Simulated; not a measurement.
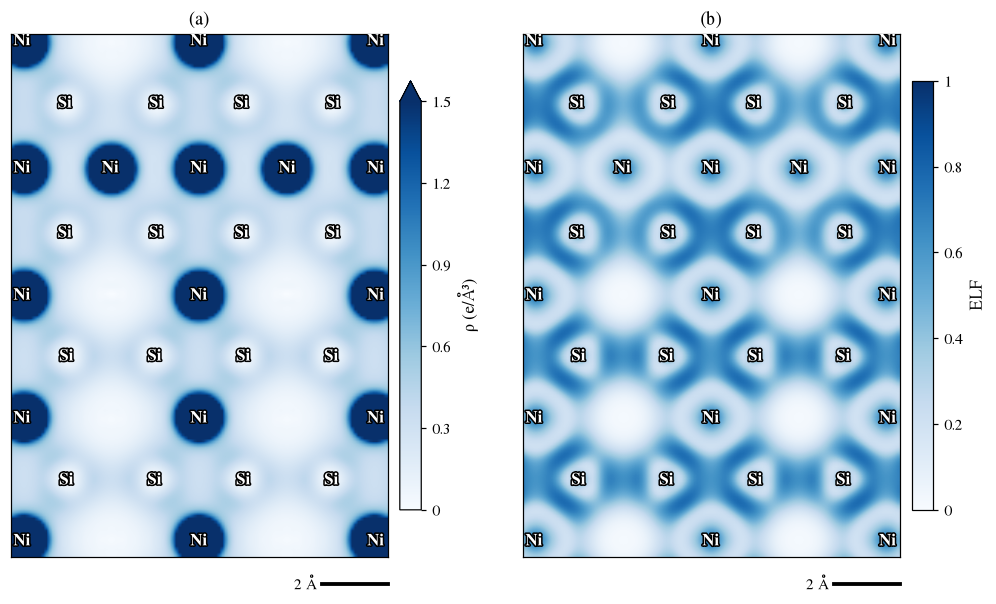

*Si$_{32}$Ni$_{17}$. (a) valence pseudo-density; (b) electron localisation function on the (110) plane of the conventional cell.*

Space group P4/mmm; a generated structure, not necessarily the stable one; computed without spin polarisation.

Level of theory: DFT PBEsol, scalar-relativistic, plane waves, PAW.

Si$_{32}$Ni$_{17}$, 49 atoms, a = 10.82 Å, b = 10.82 Å, c = 5.41 Å, α = 90.00°, β = 90.00°, γ = 90.00°.

Question: Describe what can be read from this map.

Answer: The section cuts through Ni and Si sites.
Si–Ni (2.31 Å): ρ at the midpoint is about 0.49 e/Å³; the ELF peaks at about 0.75 in the valence shell of Si, 0.9 Å from its nucleus, and is about 0.50 at the midpoint.
Si–Ni (2.38 Å): ρ at the midpoint is about 0.44 e/Å³; the ELF peaks at about 0.75 in the valence shell of Si, 0.9 Å from its nucleus, and is about 0.50 at the midpoint.
Si–Ni (2.43 Å): ρ at the midpoint is about 0.37 e/Å³; the ELF peaks at about 0.60 in the valence shell of Si, 0.9 Å from its nucleus, and is about 0.40 at the midpoint.
The density dies away to nearly zero in the voids.
The features right at Ni lie inside the PAW spheres, where the map follows smoothed inner orbitals and isn't to be read closely.

Question: Does the calculation make it a metal, or give it a gap?

Answer: It is gapless in this calculation (a metal or semimetal).

The PBEsol cell relaxation behind this (49 atoms in its input) took 9.4 min of wall time on 4 threads of Intel Xeon Platinum 8259CL (Skylake/Cascade Lake), with a peak memory of 5.2 GiB. Launch command: `dft run input.yaml --threads 4 --pin off --max-ram 10240MiB --backend cpu --events-out ev --progress --plain --runs-dir out`. The host was shared, so the time is rough. The program was a development build.
